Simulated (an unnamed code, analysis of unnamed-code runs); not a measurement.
# V_Cu (site 1) in monolayer Cu2SO4: energy, spin and levels, part 2 of 3

We look for the structure, spin, formation energy and gap states of neutral V_Cu (site 1) in monolayer Cu2SO4. Model: a cell of 42 host atoms with 1 Cu taken out.

unnamed code; plane-wave PAW DFT, PBEsol; supercells relaxed in a periodic cell with vacuum, the primitive cell and the final single points with the Coulomb interaction cut along the normal.

So far, gap on the k-mesh (eV): step 4 (band edges against the vacuum level) 2.16.

### Step 5. Relaxing the neutral defect

Level of this step: plane-wave PAW DFT, PBEsol, fully periodic cell with vacuum; relaxation of a defect in a monolayer at fixed charge, a uniform background where charged (unnamed code).

Atoms start from random displacements, so no symmetry is imposed. The relaxation runs in a plain periodic cell, 16 Å high against 30 Å with the cut-off, with 14 Å between the perfect sheet and its image; that is cheaper, but a defect with a dipole feels the field of its images there. The electron count is odd, and the moment is held at 1 μB.

File q0_M1.relax/input.yaml:

```yaml
crystal:
  lattice:
    - [11.50150296, -0.04692012, 0.0]
    - [-5.30204664, 12.51376277, 0.0]
    - [0.0, 0.0, 16.0]
  atoms:
    - { symbol: Cu, position: [0.0, 0.0, 0.54323622] }
    - { symbol: Cu, position: [0.0, 0.16666667, 0.45676378] }
    - { symbol: S, position: [0.25, 0.16666667, 0.5] }
    - { symbol: O, position: [0.17003901, 0.07751734, 0.55571179] }
    - { symbol: O, position: [0.32996099, 0.13082466, 0.44428821] }
    - { symbol: O, position: [0.32996099, 0.255816, 0.55571179] }
    - { symbol: O, position: [0.17003901, 0.20250867, 0.44428821] }
    - { symbol: Cu, position: [0.0, 0.33333333, 0.54323622] }
    - { symbol: Cu, position: [0.0, 0.5, 0.45676378] }
    - { symbol: S, position: [0.25, 0.5, 0.5] }
    - { symbol: O, position: [0.17003901, 0.41085067, 0.55571179] }
    - { symbol: O, position: [0.32996099, 0.46415799, 0.44428821] }
    - { symbol: O, position: [0.32996099, 0.58914933, 0.55571179] }
    - { symbol: O, position: [0.17003901, 0.53584201, 0.44428821] }
    - { symbol: Cu, position: [0.0, 0.66666667, 0.54323622] }
    - { symbol: Cu, position: [0.0, 0.83333333, 0.45676378] }
    - { symbol: S, position: [0.25, 0.83333333, 0.5] }
    - { symbol: O, position: [0.17003901, 0.744184, 0.55571179] }
    - { symbol: O, position: [0.32996099, 0.79749133, 0.44428821] }
    - { symbol: O, position: [0.32996099, 0.92248266, 0.55571179] }
    - { symbol: O, position: [0.17003901, 0.86917534, 0.44428821] }
    - { symbol: Cu, position: [0.5, 0.0, 0.54323622] }
    - { symbol: Cu, position: [0.5, 0.16666667, 0.45676378] }
    - { symbol: S, position: [0.75, 0.16666667, 0.5] }
    - { symbol: O, position: [0.67003901, 0.07751734, 0.55571179] }
    - { symbol: O, position: [0.82996099, 0.13082466, 0.44428821] }
    - { symbol: O, position: [0.82996099, 0.255816, 0.55571179] }
    - { symbol: O, position: [0.67003901, 0.20250867, 0.44428821] }
    - { symbol: Cu, position: [0.5, 0.33333333, 0.54323622] }
    - { symbol: S, position: [0.75, 0.5, 0.5] }
    - { symbol: O, position: [0.67003901, 0.41085067, 0.55571179] }
    - { symbol: O, position: [0.82996099, 0.46415799, 0.44428821] }
    - { symbol: O, position: [0.82996099, 0.58914933, 0.55571179] }
    - { symbol: O, position: [0.67003901, 0.53584201, 0.44428821] }
    - { symbol: Cu, position: [0.5, 0.66666667, 0.54323622] }
    - { symbol: Cu, position: [0.5, 0.83333333, 0.45676378] }
    - { symbol: S, position: [0.75, 0.83333333, 0.5] }
    - { symbol: O, position: [0.67003901, 0.744184, 0.55571179] }
    - { symbol: O, position: [0.82996099, 0.79749133, 0.44428821] }
    - { symbol: O, position: [0.82996099, 0.92248266, 0.55571179] }
    - { symbol: O, position: [0.67003901, 0.86917534, 0.44428821] }
basis:
  ecutwfc: 420
  xc_grid: 2
hamiltonian:
  xc: pbesol
kpoints:
  mp_grid: { grid: [2, 1, 1] }
magnetization:
  spin_polarized: true
  initial_magnetization: 1
  spin_locking: { lock_magnetization: hard }
scf:
  occupations: { method: fixed }
  max_iter: 80
output:
  forces: true
relax:
  f_tol: 0.03
  max_steps: 80
  random_displacement: { amplitude: 0.08, seed: 4486 }
```

Command:

```
> dft run input.yaml --threads 4 --pin off --max-ram 10362MiB --backend cpu --events-out ev --progress --plain --runs-dir out
```

Numbers of over 12 decimals in the logs are rounded to 6 here.

What it wrote:

```text
[...]
Crystal: 41 atoms, lattice volume = 2298.853 Å³
Basis set: ecut = 420 eV, 44951 PW (Γ), exchange–correlation on 160×192×216 points (8 copies of the dense FFT grid, shifted against one another)
Bands: 236, of which v1, the nominal top of the filled ones, is band 195 counted from 1 (194 counted from 0)
Symmetry: 1 space group operations
k-points: 2
[...]
Starting moments: Σ|m| = 1 μB on 41 of 41 sites
[...]
SCF iter   1: F=—  HF=-91254.891806 eV  |F-HF|=—  |Δ(HF+E_count)|=         —  Δρ=4.68e-2 (↑4.33e-2 ↓4.68e-2)  dr2=1.52e2  dr2_m=1.25e-1  M=1.000 μB ∫|m|=1.046 μB  β_m=0.30  ethr=3.10e-3  ⟨swp⟩=5.0  Hψ=3540  notcnv=0  defer=152
[...]
spin=Collinear: Resta preconditioning applied to the charge; magnetization (m = ρ↑ − ρ↓) channel mixes plain (no charge-response kernel on spin).
SCF iter   2: F=—  HF=-91223.850862 eV  |F-HF|=—  |Δ(HF+E_count)|=    3.10e1  Δρ=1.91e-2 (↑1.78e-2 ↓1.91e-2)  dr2=1.99e1  dr2_m=4.24e-1  M=1.000 μB ∫|m|=1.054 μB  β_m=0.30  ethr=3.10e-3  ⟨swp⟩=3.2  Hψ=2139  notcnv=0  defer=157
[...]
SCF iter  23: F=-91217.714886 eV  HF=-91217.714886 eV  |F-HF|=1.33e-8  |Δ(HF+E_count)|=   2.91e-8  Δρ=1.63e-6 (↑1.15e-6 ↓1.63e-6)  dr2=8.08e-8  dr2_m=2.22e-8  M=1.000 μB ∫|m|=1.127 μB  ethr=2.16e-10  ⟨swp⟩=2.0  Hψ=1672  notcnv=0
SCF 1 converged in 23 iterations: F = -91217.714886 eV  dr2 = 8.08e-8
[...]
relax step   1: F+E_penalty+E_count = -91217.71488556 eV  Δ(F+E_penalty+E_count) = +0.000e0 eV  max|allowed force component| = 7.214e0 eV/Å  Δτ_max = 0.0000 Å  (23 SCF iters, dr2 threshold 2.25e-5 eV, accepted)
[...]
relax step   2: F+E_penalty+E_count = -91219.34464587 eV  Δ(F+E_penalty+E_count) = -1.630e0 eV  max|allowed force component| = 5.074e0 eV/Å  Δτ_max = 0.0692 Å  (15 SCF iters, dr2 threshold 1.00e-4 eV, accepted)
relax step   3: F+E_penalty+E_count = -91220.77121335 eV  Δ(F+E_penalty+E_count) = -1.427e0 eV  max|allowed force component| = 8.883e-1 eV/Å  Δτ_max = 0.2000 Å  (22 SCF iters, dr2 threshold 1.00e-4 eV, accepted)
relax step   4: F+E_penalty+E_count = -91220.83667291 eV  Δ(F+E_penalty+E_count) = -6.546e-2 eV  max|allowed force component| = 2.625e-1 eV/Å  Δτ_max = 0.1076 Å  (17 SCF iters, dr2 threshold 4.93e-5 eV, accepted)
relax step   5: F+E_penalty+E_count = -91220.81953668 eV  Δ(F+E_penalty+E_count) = +1.714e-2 eV  max|allowed force component| = 7.811e-1 eV/Å  Δτ_max = 0.1005 Å  (17 SCF iters, dr2 threshold 4.31e-6 eV, rejected (line search))
relax step   6: F+E_penalty+E_count = -91220.85077765 eV  Δ(F+E_penalty+E_count) = -1.410e-2 eV  max|allowed force component| = 6.158e-2 eV/Å  Δτ_max = 0.0503 Å  (24 SCF iters, accepted)
[...]
relax step   7: F+E_penalty+E_count = -91220.85311919 eV  Δ(F+E_penalty+E_count) = -2.342e-3 eV  max|allowed force component| = 4.775e-3 eV/Å  Δτ_max = 0.0300 Å  (20 SCF iters, accepted)
SCF converged after 20 iterations
Stability checked in part: among states of this total moment the steps that led to this state did not find it unstable. No probe was made; neither looks for a lower state of another moment (fixed_total_moment; see scf.lower_state_search)
Magnetization: 1.0000 μB (195.0000 up, 194.0000 down)
Absolute magnetization: 1.1323 μB (∫|ρ↑−ρ↓|, with the PAW one-centre terms)
[...]
Per-site moments (μB) at R_I (Å): [(0.035473, 0.754417), (0.047073, 0.753162), (-0.000130424, 0.613641), [... 38 left out ...]
Free energy (F): -91220.853119 eV
[...]
Internal energy: -91220.853119 eV  (E = F + TS)
E sigma→0 (E₀):  -91220.853119 eV
Fermi energy:    -3.030381 (↑ -3.029537, ↓ -3.055631) eV
[...]
--- Forces (eV/Å), atoms counted from 1 ---
  atom   1  Cu    -0.00016422    -0.00172129    -0.00094288
  atom   2  Cu    -0.00047013    -0.00032169    -0.00021385
  [... 3 atoms left out ...]
  atom   6  O      0.00009037    -0.00065210     0.00002025
  [... 3 atoms left out ...]
  atom  10  S      0.00121415    -0.00134290     0.00279729
  [... 1 atom left out ...]
  atom  12  O      0.00161249    -0.00169616    -0.00086350
  atom  13  O     -0.00044930    -0.00063221     0.00065590
  [... 15 atoms left out ...]
  atom  29  Cu    -0.00068587    -0.00011101     0.00114185
  atom  30  S     -0.00102770     0.00172274     0.00213040
  atom  31  O      0.00092913     0.00108268    -0.00159732
  [... 2 atoms left out ...]
  atom  34  O      0.00063767     0.00477486    -0.00079999
  atom  35  Cu     0.00198387    -0.00196806     0.00248001
  [... 2 atoms left out ...]
  atom  38  O      0.00169973    -0.00209029    -0.00076386
  [... 3 atoms left out ...]
  max |Σ_I F_I| component: 3.81e-6 eV/Å
--- Relaxed structure (7 steps of the walk, 6 accepted, 0 SCFs on fresh bases) ---
  F+E_penalty+E_count = -91220.85311919 eV   max|allowed force component| = 4.775e-3 eV/Å
  atoms:
    - { symbol: Cu, position: [0.000556, 0.000408, 0.541972] }
    - { symbol: Cu, position: [0.003854, 0.169647, 0.457066] }
    [... 3 atoms left out ...]
    - { symbol: O, position: [0.334016, 0.254396, 0.556293] }
    [... 3 atoms left out ...]
    - { symbol: S, position: [0.251564, 0.500136, 0.498424] }
    [... 1 atom left out ...]
    - { symbol: O, position: [0.329267, 0.462866, 0.447949] }
    - { symbol: O, position: [0.327893, 0.592086, 0.554980] }
    [... 15 atoms left out ...]
    - { symbol: Cu, position: [0.505151, 0.330059, 0.544350] }
    - { symbol: S, position: [0.748848, 0.499827, 0.499029] }
    - { symbol: O, position: [0.673199, 0.408168, 0.556071] }
    [... 2 atoms left out ...]
    - { symbol: O, position: [0.670355, 0.536449, 0.448714] }
    - { symbol: Cu, position: [0.495921, 0.670350, 0.543666] }
    [... 2 atoms left out ...]
    - { symbol: O, position: [0.666847, 0.746589, 0.556342] }
    [... 3 atoms left out ...]
```

It took 5.8 min on 4 threads of Intel Xeon Platinum 8488C (Sapphire Rapids), shared host; peak memory 7.5 GiB; 22 min of CPU time.

In the next tables energies count from the displaced start, and moves from the positions in the input.

The steps of the relaxation:

| step | energy less that of the first step (eV) | largest force component (eV/Å) |
| --- | --- | --- |
| 1 | 0.0000 | 7.2137 |
| 2 | -1.6298 | 5.0744 |
| 3 | -3.0563 | 0.8883 |
| 4 | -3.1218 | 0.2625 |
| 5 | -3.1047 | 0.7811 |
| 6 | -3.1359 | 0.0616 |
| 7 | -3.1382 | 0.0048 |

Relaxation step 5 was tried and not accepted.

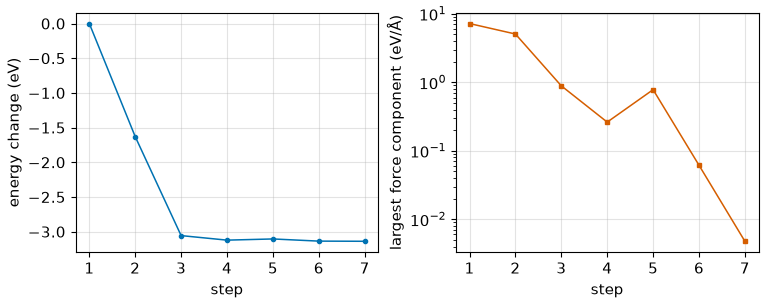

Energy and largest force along the relaxation.

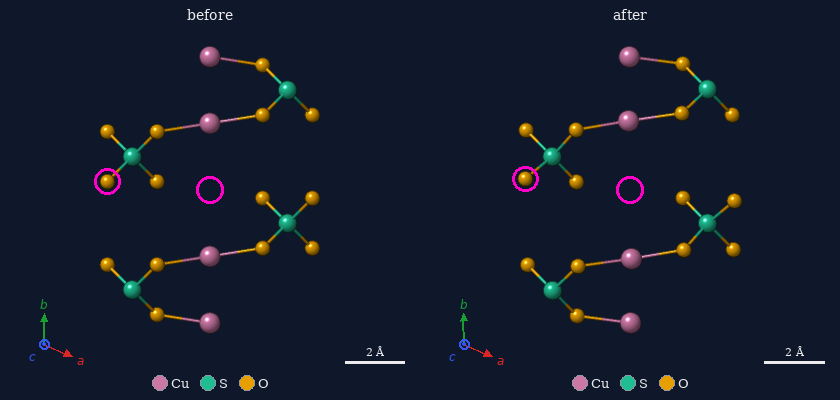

Before and after: the atoms that start within 5 Å of the centre. O11, which moves most, is ringed if it is among them. A ring with no atom in it marks the empty centre.

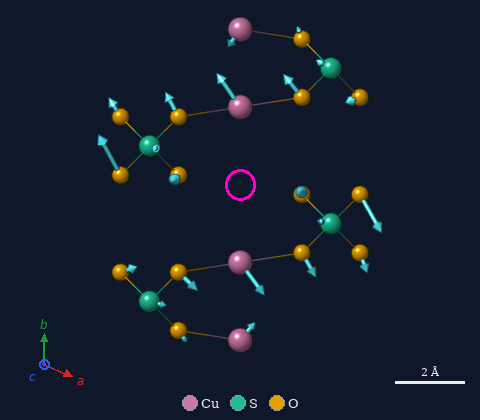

Displacements in the relaxation from the typed sites near the centre, exaggerated, the mean shift taken out; the longest in the cell stands for 0.12 Å. A ring marks the centre wherever it is empty.

The atoms that moved most (Å, from the sites as typed, ahead of the random displacement, the mean shift of all atoms taken out):

| atom | dx | dy | dz | length |
| --- | --- | --- | --- | --- |
| O11 | -0.084 | 0.066 | 0.051 | 0.118 |
| O33 | 0.079 | -0.061 | 0.051 | 0.113 |
| Cu29 | 0.072 | -0.042 | 0.023 | 0.086 |
| Cu35 | -0.072 | 0.045 | 0.012 | 0.086 |
| O34 | -0.005 | 0.007 | 0.076 | 0.077 |
| O12 | -0.006 | -0.017 | 0.064 | 0.066 |
| O38 | -0.055 | 0.029 | 0.015 | 0.064 |
| O31 | 0.045 | -0.035 | 0.011 | 0.058 |

The atoms nearest to the centre after the run:

| atom | distance (Å) |
| --- | --- |
| O34 | 1.827 |
| O12 | 1.830 |
| Cu35 | 2.717 |
| Cu29 | 2.722 |
| S10 | 2.935 |
| S30 | 2.942 |
| O13 | 3.147 |
| O31 | 3.164 |

With the common shift of the atoms taken out, the largest displacement is 0.12 Å, and the sheet with its defect is 0.10 Å thicker than the perfect one.

(Part 2 of 3 ends here.)

[Logs are printed without paths, hosts, clocks, repeated set-up lines and the standing remarks that a program may print on its own settings, such as how far it seeks lower states.]

[Hosts, paths, dates, database ids (printed as entryN), source tags and the programs' standing remarks are cut or masked in the printed files.]

[Maps of the electrostatic potential energy from the unnamed code leave out the sawtooth potential of an applied field or a dipole correction, so their vacuum need not be flat.]
